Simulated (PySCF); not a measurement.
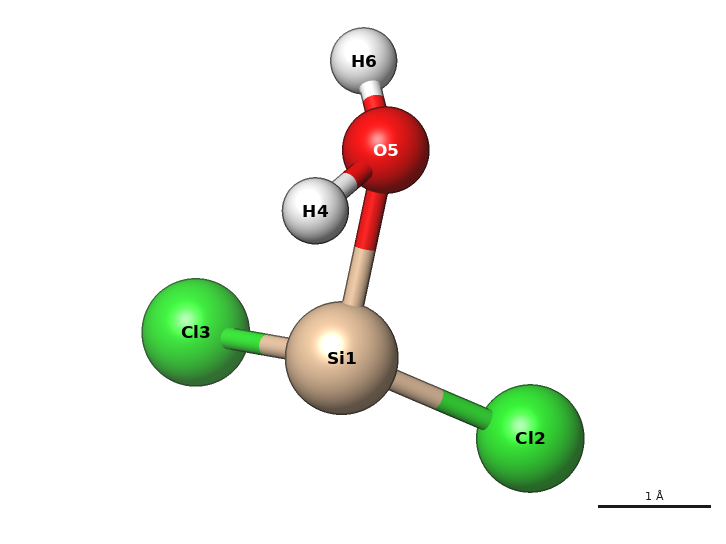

Source: calculation with PySCF.

Orthographic view with a scale bar. Geometry: start.

Reconstruct the coordinates (Å) as seen: x to the right, y up, z towards the viewer, origin at the mean of the atomic positions.

```xyz
6
Cl2H2OSi
Si  -0.12  -0.89   0.21
Cl   1.56  -1.61  -0.68
Cl  -1.43  -0.66  -1.38
H   -0.36   0.43   1.34
O    0.27   0.97   0.51
H    0.07   1.77   0.00
```

Timing: the PBE0-D4/def2-SVP run behind this (6 atoms in its input) took 64 s on 4 threads of AMD EPYC. The host was shared with other jobs.
